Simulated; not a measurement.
# SiNH₆Br: molecular dynamics (part 1 of 4)

SiNH₆Br, computed with RKS CAM-B3LYP-D4/def2-SVP.

It belongs to a series of runs on one base structure; here: dynamics from the highest image of the converged band.

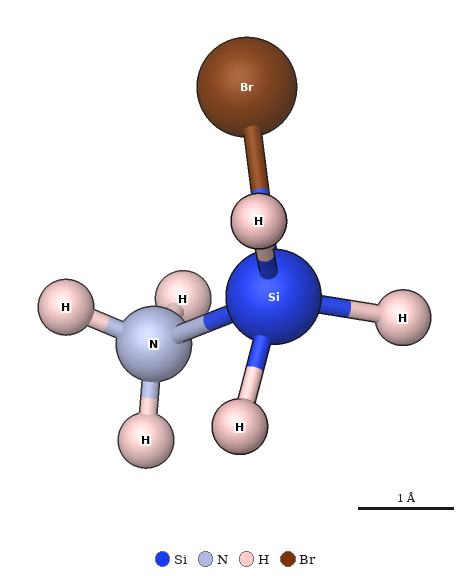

Figure 1. The input geometry (ball-and-stick view, seen at a tilt). Bond lengths as drawn: Br–Si 2.54 Å, H–N 1.02 to 1.03 Å, H–Si 1.48 to 1.52 Å and N–Si 2.00 Å.

## The input
```yaml
crystal:
  periodic: [false, false, false]
  atoms:
    - { symbol: Si, position_ang: [-0.545027, 0.709404, -0.267097] }
    - { symbol: "N", position_ang: [0.3753, -0.871254, 0.533928] }
    - { symbol: H, position_ang: [-1.26097, 0.923429, -1.551377] }
    - { symbol: H, position_ang: [-1.733846, 0.25887, 0.571489] }
    - { symbol: H, position_ang: [-0.056209, 1.891184, 0.477751] }
    - { symbol: H, position_ang: [1.378917, -0.660535, 0.577737] }
    - { symbol: Br, position_ang: [1.554098, 0.551585, -1.682669] }
    - { symbol: H, position_ang: [-0.005881, -1.136758, 1.447024] }
    - { symbol: H, position_ang: [0.293717, -1.665926, -0.106988] }
basis:
  gaussian: { orbitals: def2-SVP }
hamiltonian:
  xc: cam_b3lyp
  dispersion: d4
md:
  timestep: 0.5
  n_steps: 200
  ensemble: nve
  temperature: 100.0
  initial_velocities: maxwell_boltzmann
  seed: 5712
```

Launch command:
```bash
dft run input.yaml --threads 2 --pin off --max-ram 3072MiB --backend cpu --events-out ev --progress --plain --runs-dir out
```

## What the program printed
```
Engine: dft, x86_64-unknown-linux-gnu
Functional definition: CAM-B3LYP
  parameter alpha = 0.19
  parameter beta = 0.46
  parameter omega = 0.33/bohr
  parameter ac = 0.81
  exchange = (1 - alpha - beta)*b88_x + beta*b88_x_sr(omega) + alpha*exact_x + beta*exact_x_lr(omega)
  correlation = (1 - ac)*vwn5_c + ac*lyp_c
989 factors; integrals over basis functions are off by at most 4.0e-4 eV
331 factors; integrals over basis functions are off by at most 6.9e-7 eV
mean field evaluation 1: about -79500.3042 eV, gradient 3.4e1 eV
mean field evaluation 2: about -79500.5520 eV, gradient 3.3e1 eV
mean field evaluation 4: about -79502.6756 eV, gradient 1.1e0 eV
mean field evaluation 8: about -79502.6836 eV, gradient 8.3e-3 eV
mean field -79502.68356053 eV, -2921.6697319951 hartree, gradient 5.8e-6 eV, S^2 0.000000; 0 other end points of the search recorded, 0 dependent functions left out
the calculation of the forces begins
reference -79502.68368406 eV, -2921.6697365346 hartree; 31, 31 occupied and 63, 63 virtual orbitals, 989 factors
md step     0: t =     0.00 fs  T =   100.0 K  F+E_penalty+E_count = -79502.83461457 eV  E_kin = 0.090482 eV  conserved = -79502.74413257 eV  (25 SCF iters)
these checks for a lower state are left out or cut short: starts, cluster_reference, orbital_swaps, neighbouring_geometries, increment
989 factors; integrals over basis functions are off by at most 3.9e-4 eV
331 factors; integrals over basis functions are off by at most 6.9e-7 eV
mean field evaluation 16: about -79502.6759 eV, gradient 4.4e-1 eV
mean field -79502.68194778 eV, -2921.6696727276 hartree, gradient 2.1e-5 eV, S^2 0.000000; 0 other end points of the search recorded, 0 dependent functions left out
the calculation of the forces begins
reference -79502.68207124 eV, -2921.6696772646 hartree; 31, 31 occupied and 63, 63 virtual orbitals, 989 factors
md step     1: t =     0.50 fs  T =    98.3 K  F+E_penalty+E_count = -79502.83306540 eV  E_kin = 0.088960 eV  conserved = -79502.74410501 eV  (23 SCF iters)
[... from here on the SCF iterations and repeated set-up lines of each step are left out, up to the last step ...]
md step     2: t =     1.00 fs  T =    93.8 K  F+E_penalty+E_count = -79502.82886037 eV  E_kin = 0.084830 eV  conserved = -79502.74403020 eV  (23 SCF iters)
md step     3: t =     1.50 fs  T =    87.6 K  F+E_penalty+E_count = -79502.82316475 eV  E_kin = 0.079228 eV  conserved = -79502.74393687 eV  (23 SCF iters)
md step     4: t =     2.00 fs  T =    81.3 K  F+E_penalty+E_count = -79502.81742746 eV  E_kin = 0.073565 eV  conserved = -79502.74386247 eV  (23 SCF iters)
md step     5: t =     2.50 fs  T =    76.2 K  F+E_penalty+E_count = -79502.81280297 eV  E_kin = 0.068968 eV  conserved = -79502.74383536 eV  (24 SCF iters)
md step     6: t =     3.00 fs  T =    72.8 K  F+E_penalty+E_count = -79502.80971627 eV  E_kin = 0.065856 eV  conserved = -79502.74386058 eV  (24 SCF iters)
md step     7: t =     3.50 fs  T =    70.6 K  F+E_penalty+E_count = -79502.80778480 eV  E_kin = 0.063866 eV  conserved = -79502.74391832 eV  (24 SCF iters)
md step     8: t =     4.00 fs  T =    68.7 K  F+E_penalty+E_count = -79502.80611875 eV  E_kin = 0.062143 eV  conserved = -79502.74397608 eV  (24 SCF iters)
md step     9: t =     4.50 fs  T =    66.1 K  F+E_penalty+E_count = -79502.80381913 eV  E_kin = 0.059813 eV  conserved = -79502.74400580 eV  (23 SCF iters)
md step    10: t =     5.00 fs  T =    62.4 K  F+E_penalty+E_count = -79502.80041474 eV  E_kin = 0.056418 eV  conserved = -79502.74399649 eV  (23 SCF iters)
md step    11: t =     5.50 fs  T =    57.6 K  F+E_penalty+E_count = -79502.79604581 eV  E_kin = 0.052091 eV  conserved = -79502.74395468 eV  (23 SCF iters)
md step    12: t =     6.00 fs  T =    52.5 K  F+E_penalty+E_count = -79502.79135874 eV  E_kin = 0.047458 eV  conserved = -79502.74390067 eV  (24 SCF iters)
md step    13: t =     6.50 fs  T =    47.9 K  F+E_penalty+E_count = -79502.78719169 eV  E_kin = 0.043333 eV  conserved = -79502.74385832 eV  (24 SCF iters)
md step    14: t =     7.00 fs  T =    44.6 K  F+E_penalty+E_count = -79502.78420405 eV  E_kin = 0.040359 eV  conserved = -79502.74384531 eV  (23 SCF iters)
md step    15: t =     7.50 fs  T =    42.8 K  F+E_penalty+E_count = -79502.78259846 eV  E_kin = 0.038731 eV  conserved = -79502.74386700 eV  (23 SCF iters)
md step    16: t =     8.00 fs  T =    42.1 K  F+E_penalty+E_count = -79502.78203604 eV  E_kin = 0.038121 eV  conserved = -79502.74391471 eV  (24 SCF iters)
md step    17: t =     8.50 fs  T =    41.8 K  F+E_penalty+E_count = -79502.78177450 eV  E_kin = 0.037806 eV  conserved = -79502.74396834 eV  (24 SCF iters)
md step    18: t =     9.00 fs  T =    40.9 K  F+E_penalty+E_count = -79502.78098358 eV  E_kin = 0.036980 eV  conserved = -79502.74400388 eV  (24 SCF iters)
md step    19: t =     9.50 fs  T =    38.8 K  F+E_penalty+E_count = -79502.77912382 eV  E_kin = 0.035122 eV  conserved = -79502.74400215 eV  (24 SCF iters)
md step    20: t =    10.00 fs  T =    35.7 K  F+E_penalty+E_count = -79502.77624054 eV  E_kin = 0.032282 eV  conserved = -79502.74395852 eV  (24 SCF iters)
md step    21: t =    10.50 fs  T =    32.2 K  F+E_penalty+E_count = -79502.77302834 eV  E_kin = 0.029141 eV  conserved = -79502.74388767 eV  (25 SCF iters)
md step    22: t =    11.00 fs  T =    29.6 K  F+E_penalty+E_count = -79502.77059553 eV  E_kin = 0.026776 eV  conserved = -79502.74381997 eV  (24 SCF iters)
md step    23: t =    11.50 fs  T =    29.0 K  F+E_penalty+E_count = -79502.76999100 eV  E_kin = 0.026202 eV  conserved = -79502.74378868 eV  (23 SCF iters)
md step    24: t =    12.00 fs  T =    30.8 K  F+E_penalty+E_count = -79502.77169566 eV  E_kin = 0.027884 eV  conserved = -79502.74381210 eV  (22 SCF iters)
md step    25: t =    12.50 fs  T =    34.8 K  F+E_penalty+E_count = -79502.77534111 eV  E_kin = 0.031457 eV  conserved = -79502.74388361 eV  (23 SCF iters)
md step    26: t =    13.00 fs  T =    39.6 K  F+E_penalty+E_count = -79502.77981472 eV  E_kin = 0.035841 eV  conserved = -79502.74397397 eV  (23 SCF iters)
md step    27: t =    13.50 fs  T =    43.8 K  F+E_penalty+E_count = -79502.78371045 eV  E_kin = 0.039664 eV  conserved = -79502.74404613 eV  (24 SCF iters)
md step    28: t =    14.00 fs  T =    46.2 K  F+E_penalty+E_count = -79502.78589988 eV  E_kin = 0.041827 eV  conserved = -79502.74407316 eV  (24 SCF iters)
md step    29: t =    14.50 fs  T =    46.3 K  F+E_penalty+E_count = -79502.78595471 eV  E_kin = 0.041906 eV  conserved = -79502.74404837 eV  (24 SCF iters)
md step    30: t =    15.00 fs  T =    44.5 K  F+E_penalty+E_count = -79502.78425601 eV  E_kin = 0.040270 eV  conserved = -79502.74398568 eV  (24 SCF iters)
md step    31: t =    15.50 fs  T =    41.9 K  F+E_penalty+E_count = -79502.78178209 eV  E_kin = 0.037870 eV  conserved = -79502.74391160 eV  (24 SCF iters)
md step    32: t =    16.00 fs  T =    39.6 K  F+E_penalty+E_count = -79502.77969641 eV  E_kin = 0.035843 eV  conserved = -79502.74385360 eV  (24 SCF iters)
md step    33: t =    16.50 fs  T =    38.8 K  F+E_penalty+E_count = -79502.77891221 eV  E_kin = 0.035081 eV  conserved = -79502.74383073 eV  (23 SCF iters)
md step    34: t =    17.00 fs  T =    39.7 K  F+E_penalty+E_count = -79502.77979086 eV  E_kin = 0.035943 eV  conserved = -79502.74384793 eV  (22 SCF iters)
md step    35: t =    17.50 fs  T =    42.2 K  F+E_penalty+E_count = -79502.78206671 eV  E_kin = 0.038172 eV  conserved = -79502.74389475 eV  (22 SCF iters)
md step    36: t =    18.00 fs  T =    45.4 K  F+E_penalty+E_count = -79502.78501016 eV  E_kin = 0.041060 eV  conserved = -79502.74395017 eV  (23 SCF iters)
md step    37: t =    18.50 fs  T =    48.4 K  F+E_penalty+E_count = -79502.78775896 eV  E_kin = 0.043769 eV  conserved = -79502.74399036 eV  (24 SCF iters)
md step    38: t =    19.00 fs  T =    50.5 K  F+E_penalty+E_count = -79502.78969387 eV  E_kin = 0.045696 eV  conserved = -79502.74399750 eV  (24 SCF iters)
md step    39: t =    19.50 fs  T =    51.7 K  F+E_penalty+E_count = -79502.79071214 eV  E_kin = 0.046744 eV  conserved = -79502.74396851 eV  (24 SCF iters)
md step    40: t =    20.00 fs  T =    52.3 K  F+E_penalty+E_count = -79502.79127022 eV  E_kin = 0.047352 eV  conserved = -79502.74391817 eV  (24 SCF iters)
md step    41: t =    20.50 fs  T =    53.4 K  F+E_penalty+E_count = -79502.79214911 eV  E_kin = 0.048275 eV  conserved = -79502.74387419 eV  (24 SCF iters)
md step    42: t =    21.00 fs  T =    55.4 K  F+E_penalty+E_count = -79502.79402612 eV  E_kin = 0.050163 eV  conserved = -79502.74386339 eV  (24 SCF iters)
md step    43: t =    21.50 fs  T =    58.8 K  F+E_penalty+E_count = -79502.79706253 eV  E_kin = 0.053166 eV  conserved = -79502.74389655 eV  (25 SCF iters)
md step    44: t =    22.00 fs  T =    62.8 K  F+E_penalty+E_count = -79502.80073992 eV  E_kin = 0.056779 eV  conserved = -79502.74396096 eV  (23 SCF iters)
md step    45: t =    22.50 fs  T =    66.3 K  F+E_penalty+E_count = -79502.80405636 eV  E_kin = 0.060030 eV  conserved = -79502.74402655 eV  (23 SCF iters)
md step    46: t =    23.00 fs  T =    68.4 K  F+E_penalty+E_count = -79502.80598891 eV  E_kin = 0.061927 eV  conserved = -79502.74406181 eV  (23 SCF iters)
md step    47: t =    23.50 fs  T =    68.4 K  F+E_penalty+E_count = -79502.80597999 eV  E_kin = 0.061930 eV  conserved = -79502.74404960 eV  (23 SCF iters)
md step    48: t =    24.00 fs  T =    66.5 K  F+E_penalty+E_count = -79502.80420584 eV  E_kin = 0.060212 eV  conserved = -79502.74399431 eV  (23 SCF iters)
md step    49: t =    24.50 fs  T =    63.7 K  F+E_penalty+E_count = -79502.80151546 eV  E_kin = 0.057597 eV  conserved = -79502.74391801 eV  (23 SCF iters)
md step    50: t =    25.00 fs  T =    61.1 K  F+E_penalty+E_count = -79502.79909258 eV  E_kin = 0.055243 eV  conserved = -79502.74384969 eV  (23 SCF iters)
md step    51: t =    25.50 fs  T =    59.9 K  F+E_penalty+E_count = -79502.79800343 eV  E_kin = 0.054190 eV  conserved = -79502.74381372 eV  (23 SCF iters)
md step    52: t =    26.00 fs  T =    60.8 K  F+E_penalty+E_count = -79502.79881380 eV  E_kin = 0.054993 eV  conserved = -79502.74382120 eV  (23 SCF iters)
md step    53: t =    26.50 fs  T =    63.6 K  F+E_penalty+E_count = -79502.80140877 eV  E_kin = 0.057541 eV  conserved = -79502.74386808 eV  (23 SCF iters)
md step    54: t =    27.00 fs  T =    67.5 K  F+E_penalty+E_count = -79502.80505714 eV  E_kin = 0.061120 eV  conserved = -79502.74393680 eV  (23 SCF iters)
md step    55: t =    27.50 fs  T =    71.5 K  F+E_penalty+E_count = -79502.80868390 eV  E_kin = 0.064681 eV  conserved = -79502.74400329 eV  (23 SCF iters)
md step    56: t =    28.00 fs  T =    74.3 K  F+E_penalty+E_count = -79502.81125019 eV  E_kin = 0.067206 eV  conserved = -79502.74404443 eV  (23 SCF iters)
md step    57: t =    28.50 fs  T =    75.2 K  F+E_penalty+E_count = -79502.81211638 eV  E_kin = 0.068070 eV  conserved = -79502.74404604 eV  (23 SCF iters)
md step    58: t =    29.00 fs  T =    74.3 K  F+E_penalty+E_count = -79502.81126075 eV  E_kin = 0.067252 eV  conserved = -79502.74400910 eV  (23 SCF iters)
md step    59: t =    29.50 fs  T =    72.2 K  F+E_penalty+E_count = -79502.80925948 eV  E_kin = 0.065309 eV  conserved = -79502.74395089 eV  (23 SCF iters)
md step    60: t =    30.00 fs  T =    69.8 K  F+E_penalty+E_count = -79502.80701433 eV  E_kin = 0.063116 eV  conserved = -79502.74389870 eV  (23 SCF iters)
md step    61: t =    30.50 fs  T =    67.9 K  F+E_penalty+E_count = -79502.80533127 eV  E_kin = 0.061455 eV  conserved = -79502.74387667 eV  (24 SCF iters)
md step    62: t =    31.00 fs  T =    67.0 K  F+E_penalty+E_count = -79502.80455041 eV  E_kin = 0.060657 eV  conserved = -79502.74389294 eV  (23 SCF iters)
md step    63: t =    31.50 fs  T =    66.9 K  F+E_penalty+E_count = -79502.80442359 eV  E_kin = 0.060489 eV  conserved = -79502.74393489 eV  (24 SCF iters)
md step    64: t =    32.00 fs  T =    66.7 K  F+E_penalty+E_count = -79502.80430845 eV  E_kin = 0.060332 eV  conserved = -79502.74397638 eV  (24 SCF iters)
md step    65: t =    32.50 fs  T =    65.8 K  F+E_penalty+E_count = -79502.80356706 eV  E_kin = 0.059574 eV  conserved = -79502.74399259 eV  (26 SCF iters)
md step    66: t =    33.00 fs  T =    64.1 K  F+E_penalty+E_count = -79502.80194568 eV  E_kin = 0.057972 eV  conserved = -79502.74397368 eV  (24 SCF iters)
md step    67: t =    33.50 fs  T =    61.7 K  F+E_penalty+E_count = -79502.79973538 eV  E_kin = 0.055808 eV  conserved = -79502.74392739 eV  (24 SCF iters)
md step    68: t =    34.00 fs  T =    59.4 K  F+E_penalty+E_count = -79502.79765194 eV  E_kin = 0.053777 eV  conserved = -79502.74387518 eV  (23 SCF iters)
md step    69: t =    34.50 fs  T =    58.2 K  F+E_penalty+E_count = -79502.79650857 eV  E_kin = 0.052668 eV  conserved = -79502.74384046 eV  (23 SCF iters)
md step    70: t =    35.00 fs  T =    58.6 K  F+E_penalty+E_count = -79502.79684927 eV  E_kin = 0.053010 eV  conserved = -79502.74383899 eV  (23 SCF iters)
md step    71: t =    35.50 fs  T =    60.6 K  F+E_penalty+E_count = -79502.79870052 eV  E_kin = 0.054827 eV  conserved = -79502.74387304 eV  (22 SCF iters)
md step    72: t =    36.00 fs  T =    63.7 K  F+E_penalty+E_count = -79502.80153250 eV  E_kin = 0.057601 eV  conserved = -79502.74393127 eV  (23 SCF iters)
md step    73: t =    36.50 fs  T =    66.8 K  F+E_penalty+E_count = -79502.80443228 eV  E_kin = 0.060438 eV  conserved = -79502.74399399 eV  (23 SCF iters)
md step    74: t =    37.00 fs  T =    68.9 K  F+E_penalty+E_count = -79502.80641644 eV  E_kin = 0.062377 eV  conserved = -79502.74403915 eV  (23 SCF iters)
md step    75: t =    37.50 fs  T =    69.3 K  F+E_penalty+E_count = -79502.80678008 eV  E_kin = 0.062731 eV  conserved = -79502.74404951 eV  (23 SCF iters)
md step    76: t =    38.00 fs  T =    67.8 K  F+E_penalty+E_count = -79502.80536764 eV  E_kin = 0.061349 eV  conserved = -79502.74401890 eV  (23 SCF iters)
md step    77: t =    38.50 fs  T =    64.9 K  F+E_penalty+E_count = -79502.80266524 eV  E_kin = 0.058709 eV  conserved = -79502.74395641 eV  (23 SCF iters)
md step    78: t =    39.00 fs  T =    61.6 K  F+E_penalty+E_count = -79502.79965262 eV  E_kin = 0.055767 eV  conserved = -79502.74388539 eV  (23 SCF iters)
md step    79: t =    39.50 fs  T =    59.2 K  F+E_penalty+E_count = -79502.79743515 eV  E_kin = 0.053600 eV  conserved = -79502.74383540 eV  (23 SCF iters)
md step    80: t =    40.00 fs  T =    58.5 K  F+E_penalty+E_count = -79502.79678623 eV  E_kin = 0.052958 eV  conserved = -79502.74382845 eV  (22 SCF iters)
md step    81: t =    40.50 fs  T =    59.6 K  F+E_penalty+E_count = -79502.79781010 eV  E_kin = 0.053943 eV  conserved = -79502.74386735 eV  (22 SCF iters)
md step    82: t =    41.00 fs  T =    61.9 K  F+E_penalty+E_count = -79502.79990395 eV  E_kin = 0.055971 eV  conserved = -79502.74393278 eV  (24 SCF iters)
md step    83: t =    41.50 fs  T =    64.2 K  F+E_penalty+E_count = -79502.80205366 eV  E_kin = 0.058060 eV  conserved = -79502.74399376 eV  (24 SCF iters)
md step    84: t =    42.00 fs  T =    65.5 K  F+E_penalty+E_count = -79502.80330984 eV  E_kin = 0.059286 eV  conserved = -79502.74402367 eV  (24 SCF iters)
md step    85: t =    42.50 fs  T =    65.4 K  F+E_penalty+E_count = -79502.80319856 eV  E_kin = 0.059185 eV  conserved = -79502.74401311 eV  (24 SCF iters)
md step    86: t =    43.00 fs  T =    64.0 K  F+E_penalty+E_count = -79502.80187070 eV  E_kin = 0.057898 eV  conserved = -79502.74397246 eV  (24 SCF iters)
md step    87: t =    43.50 fs  T =    61.9 K  F+E_penalty+E_count = -79502.79994720 eV  E_kin = 0.056023 eV  conserved = -79502.74392434 eV  (24 SCF iters)
md step    88: t =    44.00 fs  T =    60.0 K  F+E_penalty+E_count = -79502.79817162 eV  E_kin = 0.054280 eV  conserved = -79502.74389145 eV  (26 SCF iters)
md step    89: t =    44.50 fs  T =    58.8 K  F+E_penalty+E_count = -79502.79705677 eV  E_kin = 0.053170 eV  conserved = -79502.74388645 eV  (24 SCF iters)
md step    90: t =    45.00 fs  T =    58.3 K  F+E_penalty+E_count = -79502.79668460 eV  E_kin = 0.052777 eV  conserved = -79502.74390783 eV  (23 SCF iters)
md step    91: t =    45.50 fs  T =    58.3 K  F+E_penalty+E_count = -79502.79672409 eV  E_kin = 0.052781 eV  conserved = -79502.74394280 eV  (23 SCF iters)
md step    92: t =    46.00 fs  T =    58.2 K  F+E_penalty+E_count = -79502.79662945 eV  E_kin = 0.052656 eV  conserved = -79502.74397332 eV  (23 SCF iters)
md step    93: t =    46.50 fs  T =    57.4 K  F+E_penalty+E_count = -79502.79592235 eV  E_kin = 0.051939 eV  conserved = -79502.74398365 eV  (23 SCF iters)
md step    94: t =    47.00 fs  T =    55.8 K  F+E_penalty+E_count = -79502.79444539 eV  E_kin = 0.050480 eV  conserved = -79502.74396505 eV  (23 SCF iters)
md step    95: t =    47.50 fs  T =    53.7 K  F+E_penalty+E_count = -79502.79249642 eV  E_kin = 0.048576 eV  conserved = -79502.74392051 eV  (24 SCF iters)
md step    96: t =    48.00 fs  T =    51.8 K  F+E_penalty+E_count = -79502.79077770 eV  E_kin = 0.046912 eV  conserved = -79502.74386542 eV  (24 SCF iters)
md step    97: t =    48.50 fs  T =    51.2 K  F+E_penalty+E_count = -79502.79014980 eV  E_kin = 0.046326 eV  conserved = -79502.74382369 eV  (24 SCF iters)
md step    98: t =    49.00 fs  T =    52.4 K  F+E_penalty+E_count = -79502.79125900 eV  E_kin = 0.047441 eV  conserved = -79502.74381758 eV  (24 SCF iters)
md step    99: t =    49.50 fs  T =    55.6 K  F+E_penalty+E_count = -79502.79419463 eV  E_kin = 0.050339 eV  conserved = -79502.74385600 eV  (24 SCF iters)
md step   100: t =    50.00 fs  T =    60.2 K  F+E_penalty+E_count = -79502.79835766 eV  E_kin = 0.054431 eV  conserved = -79502.74392697 eV  (24 SCF iters)
md step   101: t =    50.50 fs  T =    64.8 K  F+E_penalty+E_count = -79502.80264441 eV  E_kin = 0.058642 eV  conserved = -79502.74400248 eV  (23 SCF iters)
md step   102: t =    51.00 fs  T =    68.3 K  F+E_penalty+E_count = -79502.80587975 eV  E_kin = 0.061828 eV  conserved = -79502.74405160 eV  (23 SCF iters)
md step   103: t =    51.50 fs  T =    69.9 K  F+E_penalty+E_count = -79502.80729485 eV  E_kin = 0.063239 eV  conserved = -79502.74405555 eV  (23 SCF iters)
md step   104: t =    52.00 fs  T =    69.4 K  F+E_penalty+E_count = -79502.80681703 eV  E_kin = 0.062801 eV  conserved = -79502.74401642 eV  (23 SCF iters)
md step   105: t =    52.50 fs  T =    67.5 K  F+E_penalty+E_count = -79502.80504263 eV  E_kin = 0.061088 eV  conserved = -79502.74395423 eV  (23 SCF iters)
```

The CAM-B3LYP-D4/def2-SVP dynamics run behind this (9 atoms in its input) needed 4.7 min of wall time on 2 threads of Intel Xeon 6975P-C (Granite Rapids), with a peak memory of 0.26 GiB. The host was shared with other jobs. The program was a development build.
